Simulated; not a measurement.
# interstitial Ti in Si: molecular dynamics

Aim: see whether the interstitial stays in its void or moves on. The start is relaxed first. Runs: 100 steps of 2 fs under a Nosé-Hoover thermostat at 1500 K; 240 steps of 2 fs at constant energy, with velocities drawn for 2100 K. The host cell (diamond) has 16 atoms; the extra atom is the last.

All numbers below are computed with an electronic-structure code (DFT PBE, plane waves, PAW, scalar-relativistic, no spin polarisation).

## Step 1: Starting point

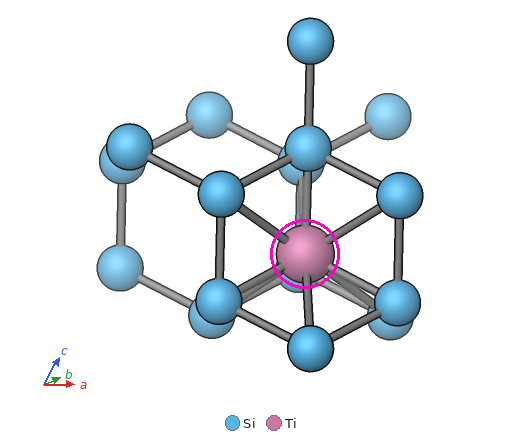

The starting structure, seen from a free direction (silicon blue, titanium pink). Each atom of the cell is drawn once, at one copy chosen for all pictures, so bonds across the cell's faces may be missing. Ringed: Ti17.

The coordinates stand in the first input below.

## Step 2: Preparing the start

The input, input.yaml:

```yaml
crystal:
  lattice:
    - [0.0, 5.43, 5.43]
    - [5.43, 0.0, 5.43]
    - [5.43, 5.43, 0.0]
  atoms:
    - { symbol: Si, position: [0.0, 0.0, 0.0] }
    - { symbol: Si, position: [0.125, 0.125, 0.125] }
    - { symbol: Si, position: [0.0, 0.0, 0.5] }
    - { symbol: Si, position: [0.125, 0.125, 0.625] }
    - { symbol: Si, position: [0.0, 0.5, 0.0] }
    - { symbol: Si, position: [0.125, 0.625, 0.125] }
    - { symbol: Si, position: [0.0, 0.5, 0.5] }
    - { symbol: Si, position: [0.125, 0.625, 0.625] }
    - { symbol: Si, position: [0.5, 0.0, 0.0] }
    - { symbol: Si, position: [0.625, 0.125, 0.125] }
    - { symbol: Si, position: [0.5, 0.0, 0.5] }
    - { symbol: Si, position: [0.625, 0.125, 0.625] }
    - { symbol: Si, position: [0.5, 0.5, 0.0] }
    - { symbol: Si, position: [0.625, 0.625, 0.125] }
    - { symbol: Si, position: [0.5, 0.5, 0.5] }
    - { symbol: Si, position: [0.625, 0.625, 0.625] }
    - { symbol: Ti, position: [0.7451905, 0.2530502, 0.2542514] }
basis:
  ecutwfc: 420.0
kpoints:
  mp_grid: { grid: [2, 2, 2] }
hamiltonian:
  xc: pbe
  pseudopotentials: { kind: paw, paw: { folder: soft_1 } }
scf:
  occupations: { method: fermi_dirac, width: 0.05 }
  lower_state_search: "off"
relax:
  f_tol: 0.08
  max_steps: 25
  adjacent_minimum: "off"
output:
  write_density: true
  write_potential: true
  elf: true
  volumetric_format: npy
```

The run is started by

```console
> dft run input.yaml --threads 1 --pin off --max-ram 3072MiB --backend cpu --events-out ev --progress --plain --runs-dir out
```

Output (excerpt; [...] marks lines left out):

```text
Warning: RAYON_NUM_THREADS=1 ignored (pool sized by the plan → 1); use --threads N
[...]
Pseudopotentials: kind: paw
Pseudopotential: Si, paw, valence charge 4, recommended cutoff 420 eV (normal), <dir>
Pseudopotential: Ti, paw, valence charge 12, recommended cutoff 420 eV (normal), <dir>
Functional definition: PBE
[...]
Crystal: 17 atoms, lattice volume = 320.206 Å³
Basis set: ecut = 420 eV, 6231 PW (Γ), exchange–correlation on 108×108×108 points (8 copies of the dense FFT grid, shifted against one another)
Bands: 55, of which v1, the nominal top of the filled ones, is band 38 counted from 1 (37 counted from 0)
Symmetry: 1 space group operations
Space group: P1 (ITA 1), of the structure as read, at distance tolerance 6.8e-5 Å
k-points: 8
[...]
SCF iter   1: F=—  HF=-12677.505428 eV  |F-HF|=—  |Δ(HF+E_count)|=         —  Δρ=9.92e-2  dr2=8.60e1  ethr=3.10e-3  ⟨swp⟩=7.6  Hψ=2303  notcnv=0  defer=24
[...]
relax step   1: F+E_penalty+E_count = -12669.90769438 eV  Δ(F+E_penalty+E_count) = +0.000e0 eV  max|allowed force component| = 1.134e0 eV/Å  Δτ_max = 0.0000 Å  (7 SCF iters, dr2 threshold 1.00e-4 eV, accepted)
[...]
relax step   2: F+E_penalty+E_count = -12670.25439520 eV  Δ(F+E_penalty+E_count) = -3.467e-1 eV  max|allowed force component| = 3.074e-1 eV/Å  Δτ_max = 0.0563 Å  (6 SCF iters, dr2 threshold 8.04e-5 eV, accepted)
[...]
relax step   3: F+E_penalty+E_count = -12670.27643911 eV  Δ(F+E_penalty+E_count) = -2.204e-2 eV  max|allowed force component| = 2.403e-2 eV/Å  Δτ_max = 0.0212 Å  (7 SCF iters, accepted)
NSCF: frozen V_eff on 8 k-points
```

## Step 3: More of the same log: start relaxed

The log, continued:

```text
the band table was solved once a step of the walk had ended and its energy, with any forces and stress, was formed, with the checks that follow a solve (2699 applications of the Hamiltonian). They found nothing against the state; the energy, forces and stress were not computed again (output.eigenvalues in the input reference)
SCF converged after 7 iterations
Free energy (F): -12670.276439 eV
Harris-Foulkes:  -12670.276439 eV  (|F-HF|=5.27e-9)
Internal energy: -12670.178836 eV  (E = F + TS)
E sigma→0 (E₀):  -12670.227637 eV
Entropy (-TS):   -0.097603 eV (-5.741 meV/atom)
Fermi energy:    7.585082 eV
--- Per-component energies (eV) ---
  E_band       = -107.212862
  E_kinetic    = 946.385272
  E_local      = -2116.990337  (includes V_loc(G=0)·N_el)
  E_nonlocal   = 427.035508
  E_hartree    = 876.548893
  E_xc         = -1023.396462
  E_vxc        = -915.007761  (∫ρ·V_xc dr)
  E_paw        = -9229.344123  (= ΣΔE_a)
  E_vpaw       = -201.732162  (= ΣTr[D̂ρ^β])
  E_aug_tail   = 0.000518  (compensation charges beyond the density's cutoff)
  E_ewald      = -2550.418105
  E_smearing   = -0.097603  (= −TS)
  E_closure    = -0.000000  (closes the sum)
  Σ components = -12670.276439   (vs F -12670.276439, Δ=0.00e0)
--- Forces (eV/Å), atoms counted from 1 ---
  atom   1  Si    -0.01573103    -0.00149410    -0.00052717
  atom   2  Si     0.02159754    -0.01184208    -0.01360823
  atom   3  Si     0.00218981     0.00300208    -0.00657749
  atom   4  Si    -0.00437783     0.00253411    -0.00188342
  atom   5  Si     0.00105276    -0.00640927     0.00518259
  atom   6  Si    -0.00385616    -0.00170555     0.00235025
  atom   7  Si     0.00132012    -0.00018379    -0.00034473
  atom   8  Si     0.00259174     0.00490292     0.00524418
  atom   9  Si     0.00049229     0.00017185    -0.00010372
  atom  10  Si     0.02403281     0.01288079     0.01109080
  atom  11  Si     0.00033086     0.00639920     0.00013120
  atom  12  Si    -0.00778277    -0.01931323     0.01614526
  atom  13  Si    -0.00080290    -0.00186524     0.00623349
  atom  14  Si    -0.00721335     0.01737954    -0.02053099
  atom  15  Si    -0.00744149     0.00148541     0.00019575
  atom  16  Si     0.00350039    -0.00552838    -0.00517487
  atom  17  Ti    -0.00988300    -0.00040900     0.00217627
  max |Σ_I F_I| component: 1.98e-5 eV/Å
--- Band table (eV; the first three rows and the last of 8) ---
  k-point 0: bands = ["-49.1634", "-25.5504", "-25.5503", "-25.5499", "-5.0645", "-2.8618", "-2.6297", "-2.6285", "-2.6281", "-1.0870", "-0.9151", "-0.9146", "-0.9139", "-0.9073", "-0.9071", "-0.0889", "-0.0411", "-0.0404", "-0.0394", "3.9016", "3.9019", "3.9020", "4.1983", "4.1988", "4.1996", "4.9514", "4.9518", "5.1331", "5.1332", "5.1335", "5.8667", "5.8669", "5.8681", "6.6007", "6.6016", "6.6026", "7.1875", "7.1897", "7.1918", "7.4919", "7.4936", "7.8378", "8.4412", "8.4422", "8.4436", "8.4930", "8.8274", "8.8302", "8.8326", "9.1533", "9.1543", "10.2783", "10.2790", "10.2793", "10.2968"]
  k-point 1: bands = ["-49.1634", "-25.5504", "-25.5503", "-25.5499", "-4.3595", "-4.1431", "-2.5608", "-2.3311", "-2.3278", "-2.2544", "-2.2028", "-2.2010", "0.3433", "0.4154", "0.4168", "0.5595", "0.5617", "0.6236", "2.6887", "2.9180", "3.1569", "3.1589", "3.2694", "3.4616", "3.5029", "3.5044", "4.2679", "4.2693", "4.7273", "4.7287", "4.8022", "4.8993", "5.6174", "5.6177", "6.2246", "6.2259", "7.3141", "7.6250", "7.6289", "8.0378", "8.0381", "8.3944", "8.8095", "8.8987", "8.9010", "8.9017", "9.8180", "9.9439", "9.9468", "10.5499", "10.5527", "10.8210", "10.8228", "11.3692", "11.3694"]
  k-point 2: bands = ["-49.1634", "-25.5504", "-25.5503", "-25.5499", "-4.3593", "-4.1434", "-2.5608", "-2.3313", "-2.3273", "-2.2545", "-2.2030", "-2.2009", "0.3429", "0.4151", "0.4168", "0.5592", "0.5619", "0.6241", "2.6888", "2.9180", "3.1567", "3.1590", "3.2695", "3.4616", "3.5027", "3.5045", "4.2678", "4.2694", "4.7270", "4.7285", "4.8032", "4.8986", "5.6175", "5.6179", "6.2242", "6.2258", "7.3147", "7.6249", "7.6297", "8.0379", "8.0382", "8.3942", "8.8099", "8.8979", "8.9005", "8.9020", "9.8181", "9.9435", "9.9469", "10.5494", "10.5528", "10.8205", "10.8230", "11.3692", "11.3694"]
  k-point 7: bands = ["-49.1634", "-25.5504", "-25.5503", "-25.5499", "-4.3580", "-4.1450", "-2.5611", "-2.3307", "-2.3268", "-2.2547", "-2.2035", "-2.2005", "0.3415", "0.4144", "0.4172", "0.5590", "0.5622", "0.6261", "2.6888", "2.9174", "3.1560", "3.1589", "3.2697", "3.4618", "3.5020", "3.5046", "4.2688", "4.2694", "4.7259", "4.7267", "4.8073", "4.8956", "5.6184", "5.6191", "6.2230", "6.2250", "7.3163", "7.6272", "7.6303", "8.0387", "8.0390", "8.3938", "8.8117", "8.8958", "8.8977", "8.9034", "9.8180", "9.9433", "9.9464", "10.5482", "10.5521", "10.8200", "10.8228", "11.3687", "11.3692"]
--- Relaxed structure (3 steps of the walk, 3 accepted, 0 SCFs on fresh bases) ---
  F+E_penalty+E_count = -12670.27643911 eV   max|allowed force component| = 2.403e-2 eV/Å
  atoms:
    - { symbol: Si, position: [0.0031349325982038562, -0.0032208348536958793, -0.0030746173277970733] }
    - { symbol: Si, position: [0.13695012807235835, 0.12109236989117912, 0.1211379631137389] }
    - { symbol: Si, position: [0.003555606901486214, -0.003224276913450335, 0.5035047539824858] }
    - { symbol: Si, position: [0.12308031025056351, 0.12968676184747316, 0.6239640988881608] }
    - { symbol: Si, position: [0.0034777111718215237, 0.5034572189061165, -0.003088329062197359] }
    - { symbol: Si, position: [0.12306687421031326, 0.6238341694269974, 0.1298365034467006] }
    - { symbol: Si, position: [-0.0005019808226670031, 0.5003206604662371, 0.5004698358609141] }
    - { symbol: Si, position: [0.12317727063480316, 0.6238137667653347, 0.6239376222915466] }
    - { symbol: Si, position: [0.5000234892844717, -1.6614341821152845e-5, -7.46031995723373e-5] }
    - { symbol: Si, position: [0.6207554035415452, 0.12109954762905212, 0.12113272817787551] }
    - { symbol: Si, position: [0.4959660128441251, -0.003199219119332103, 0.5035786953874362] }
    - { symbol: Si, position: [0.6209552726233856, 0.12106271593673334, 0.6369680694751712] }
    - { symbol: Si, position: [0.4959468382534332, 0.503539590740994, -0.0030716079525564544] }
    - { symbol: Si, position: [0.6209245638338166, 0.637002559047523, 0.12107725172443251] }
    - { symbol: Si, position: [0.49610522183666156, 0.5037988682383263, 0.5037686072148653] }
    - { symbol: Si, position: [0.6288536530297915, 0.623826064957127, 0.6239432746675535] }
    - { symbol: Ti, position: [0.7497191917358874, 0.2501768513752063, 0.25024115331124286] }
```

Run time: 29 s. Hardware: 1 thread of Intel Xeon Platinum 8175M at 2.50GHz (Skylake/Cascade Lake), shared host; peak memory 0.63 GiB.

Relaxation path:

```csv
step,energy from step 1 (eV/cell),largest force component (eV/Å)
1,0.0000,1.1343
2,-0.3467,0.3074
3,-0.3687,0.0240
```

Step 1 is the start.

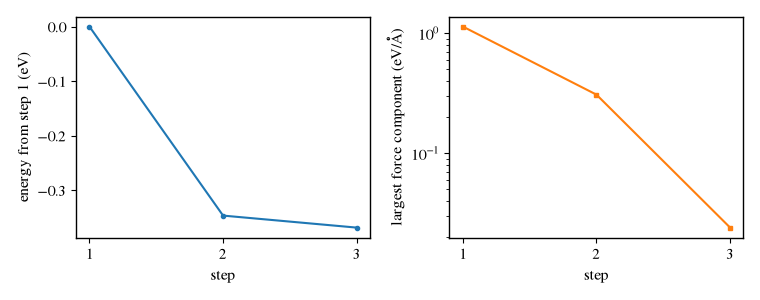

How energy and force went from step to step.

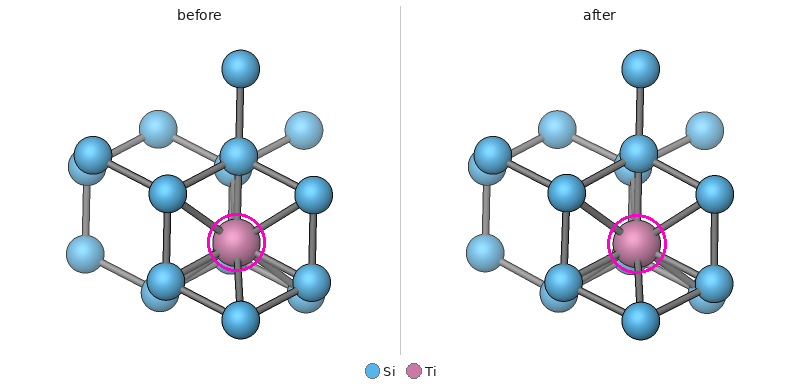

Before and after, at one scale. Each atom of the cell is drawn once, at one copy chosen for all pictures, so bonds across the cell's faces may be missing.

The largest move, 0.08 Å, is shared by several atoms, Si10 among them.

## Step 4: Run 1

100 steps of 2 fs under a Nosé-Hoover thermostat at 1500 K, from the relaxed start.

The input, input.yaml:

```yaml
crystal:
  lattice:
    - [0.0, 5.43, 5.43]
    - [5.43, 0.0, 5.43]
    - [5.43, 5.43, 0.0]
  atoms:
    - { symbol: Si, position: [0.00313493, -0.00322083, -0.00307462] }
    - { symbol: Si, position: [0.13695013, 0.12109237, 0.12113796] }
    - { symbol: Si, position: [0.00355561, -0.00322428, 0.50350475] }
    - { symbol: Si, position: [0.12308031, 0.12968676, 0.6239641] }
    - { symbol: Si, position: [0.00347771, 0.50345722, -0.00308833] }
    - { symbol: Si, position: [0.12306687, 0.62383417, 0.1298365] }
    - { symbol: Si, position: [-0.00050198, 0.50032066, 0.50046984] }
    - { symbol: Si, position: [0.12317727, 0.62381377, 0.62393762] }
    - { symbol: Si, position: [0.50002349, -1.661e-05, -7.46e-05] }
    - { symbol: Si, position: [0.6207554, 0.12109955, 0.12113273] }
    - { symbol: Si, position: [0.49596601, -0.00319922, 0.5035787] }
    - { symbol: Si, position: [0.62095527, 0.12106272, 0.63696807] }
    - { symbol: Si, position: [0.49594684, 0.50353959, -0.00307161] }
    - { symbol: Si, position: [0.62092456, 0.63700256, 0.12107725] }
    - { symbol: Si, position: [0.49610522, 0.50379887, 0.50376861] }
    - { symbol: Si, position: [0.62885365, 0.62382606, 0.62394327] }
    - { symbol: Ti, position: [0.74971919, 0.25017685, 0.25024115] }
basis:
  ecutwfc: 420.0
kpoints:
  mp_grid: { grid: [2, 2, 2] }
hamiltonian:
  xc: pbe
  pseudopotentials: { kind: paw, paw: { folder: soft_1 } }
scf:
  occupations: { method: fermi_dirac, width: 0.05 }
  lower_state_search: "off"
md:
  timestep: 2
  n_steps: 100
  ensemble: nvt_nose_hoover
  temperature: 1500.0
  initial_velocities: maxwell_boltzmann
  seed: 390409
  nose_hoover: { tau: 100.0, chain_length: 3 }
```

The run is started by

```console
> dft run input.yaml --threads 1 --pin off --max-ram 3072MiB --backend cpu --events-out ev --progress --plain --runs-dir out
```

Output (excerpt; [...] marks lines left out):

```text
Warning: md: disabling space-group detection — thermal motion breaks the input geometry's symmetry, so no spatial operation reduces the k-mesh or symmetrises the density; time reversal is kept, so that k and −k are solved as one point where they differ and the mesh holds both, and exact [...]
Warning: RAYON_NUM_THREADS=1 ignored (pool sized by the plan → 1); use --threads N
[...]
[... 4 set-up lines as earlier in the session ...]
[...]
md step    18: t =    36.00 fs  T =   812.2 K  F+E_penalty+E_count = -12668.78644618 eV  E_kin = 1.679663 eV  conserved = -12667.16878663 eV  (4 SCF iters)
[...]
md step    27: t =    54.00 fs  T =   869.6 K  F+E_penalty+E_count = -12668.76123706 eV  E_kin = 1.798448 eV  conserved = -12667.16719044 eV  (4 SCF iters)
[...]
md step    35: t =    70.00 fs  T =   719.9 K  F+E_penalty+E_count = -12668.30044291 eV  E_kin = 1.488910 eV  conserved = -12667.16830299 eV  (4 SCF iters)
md step    36: t =    72.00 fs  T =   674.3 K  F+E_penalty+E_count = -12668.18711659 eV  E_kin = 1.394596 eV  conserved = -12667.16785334 eV  (4 SCF iters)
```

## Step 5: More of the same log: dynamics from the start

The log, continued (excerpt; [...] marks lines left out):

```text
md step    37: t =    74.00 fs  T =   621.4 K  F+E_penalty+E_count = -12668.05912389 eV  E_kin = 1.285126 eV  conserved = -12667.16697647 eV  (4 SCF iters)
[...]
md step    53: t =   106.00 fs  T =   971.8 K  F+E_penalty+E_count = -12668.42876609 eV  E_kin = 2.009763 eV  conserved = -12667.16529058 eV  (4 SCF iters)
[...]
  atom   5  Si    -0.82681902    -0.77111439    -0.42563588
  atom   6  Si    -2.20082829     0.40369364    -0.80450564
  atom   7  Si     2.18214119     0.66804328     0.06981473
  atom   8  Si    -0.93000818     1.08401431     0.17081495
[...]
--- Band table (eV; the first three rows and the last of 8) ---
[...]
--- MD trajectory: 100 steps, t = 0.0 → 200.0 fs ---
  final state: T = 876.4 K   F+E_penalty+E_count = -12667.41246804 eV   E_kin = 1.812629 eV
  conserved energy: peak-to-peak 1.463e-2 eV (8.603e-4 eV/atom) over 200.0 fs
```

Run time: 9 min. Hardware: 1 thread of Intel Xeon Platinum 8175M at 2.50GHz (Skylake/Cascade Lake), shared host; peak memory 0.71 GiB.

## Step 6: The trajectory

One step in 4; energies are changes from step 0; msd is the mean square displacement from the start, the centre of mass held:

```csv
time (fs),T (K),potential energy change (meV/atom),conserved energy change (meV/atom),msd Si (Å²),msd Ti (Å²)
0.0,1500,0.0,0.00,0.000,0.000
8.0,1136,44.6,0.23,0.007,0.005
16.0,529,119.2,0.68,0.022,0.019
24.0,450,129.3,0.53,0.032,0.032
32.0,705,99.5,0.33,0.038,0.037
40.0,879,81.1,0.34,0.043,0.029
48.0,910,81.0,0.37,0.053,0.013
56.0,851,92.5,0.43,0.065,0.002
64.0,796,103.6,0.39,0.078,0.003
72.0,674,122.9,0.37,0.090,0.018
80.0,493,149.0,0.64,0.099,0.037
88.0,661,132.3,0.52,0.102,0.047
96.0,989,98.1,0.27,0.102,0.051
104.0,1000,103.7,0.48,0.105,0.054
112.0,898,121.7,0.53,0.110,0.060
120.0,807,137.3,0.53,0.116,0.065
128.0,732,150.3,0.56,0.121,0.066
136.0,713,156.1,0.60,0.123,0.059
144.0,804,148.4,0.58,0.121,0.046
152.0,950,134.4,0.53,0.117,0.029
160.0,1053,126.3,0.59,0.112,0.012
168.0,1184,114.9,0.54,0.109,0.003
176.0,1225,114.8,0.40,0.107,0.008
184.0,947,153.2,0.55,0.109,0.021
192.0,668,190.6,0.86,0.108,0.030
200.0,876,168.5,0.64,0.100,0.027
```

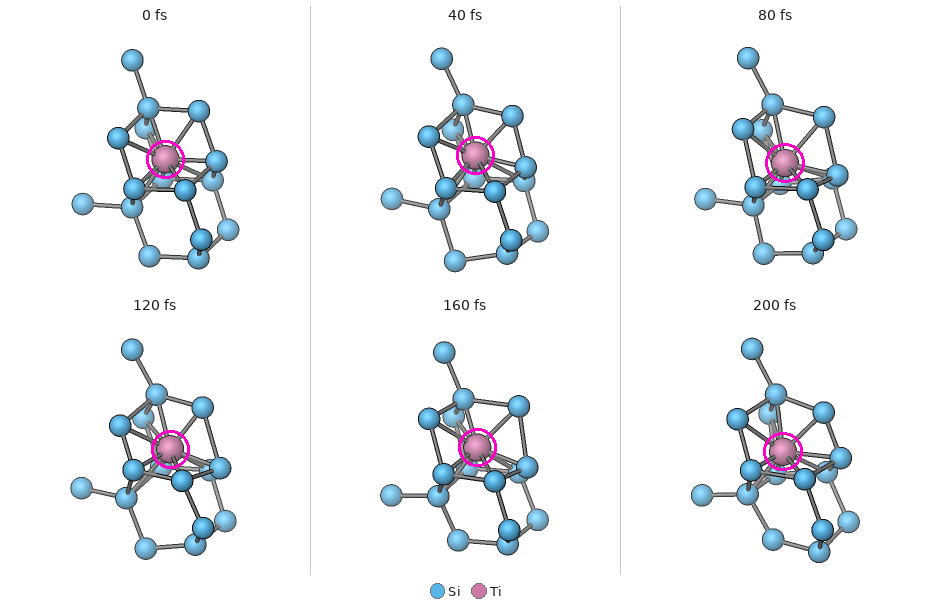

The system at six times, viewed slightly off an axis. Each atom of the cell is drawn once, at one copy chosen for all pictures, so bonds across the cell's faces may be missing. Atoms are followed across the cell's faces. Sticks are the contacts of the first frame, kept unless stretched by 40 %.

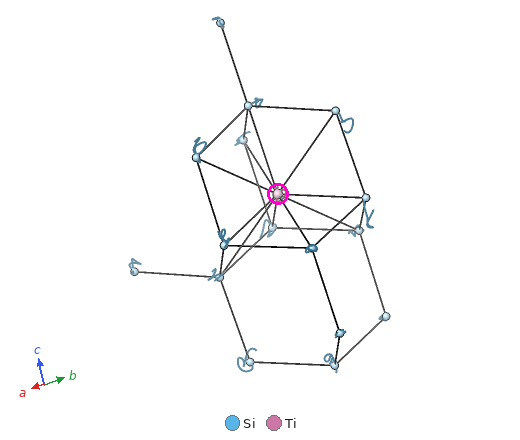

The track of every atom over the whole run, drawn from its starting place (pale balls).

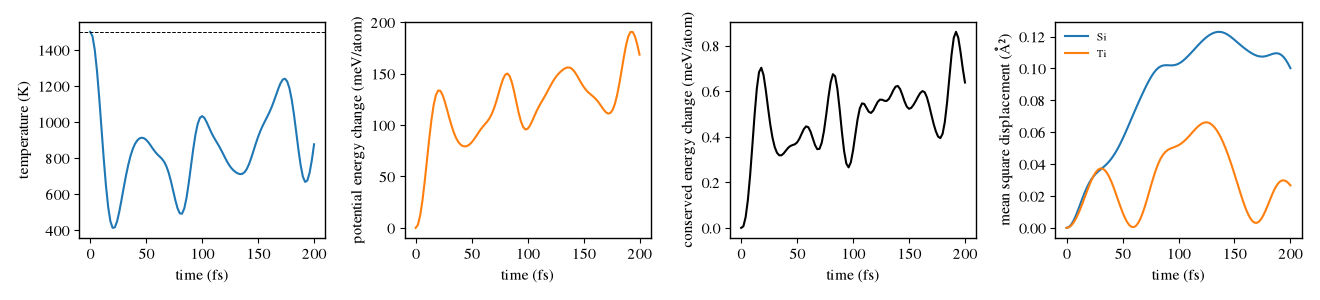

Traces against time; each panel has its own scale. The dashed line is the set temperature.

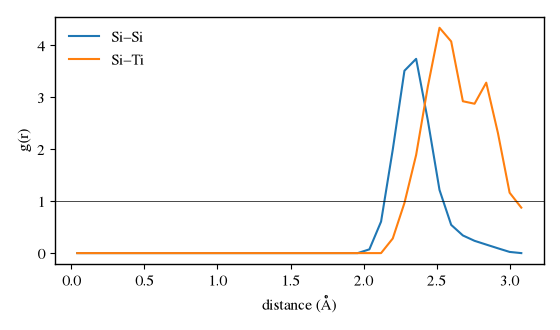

Pair distribution functions over the second half of the run, in bins of 0.08 Å, lightly smoothed, out to 3.1 Å.

First peaks of g(r) (not always the tallest), and, where a minimum follows, the mean number of second-named atoms round a first-named one up to the next minimum:

```csv
pair,peak (Å),height,minimum (Å),neighbours
Si–Si,2.36,3.7,-,-
Si–Ti,2.52,4.3,-,-
```

(Part 1 of 3 ends here.)
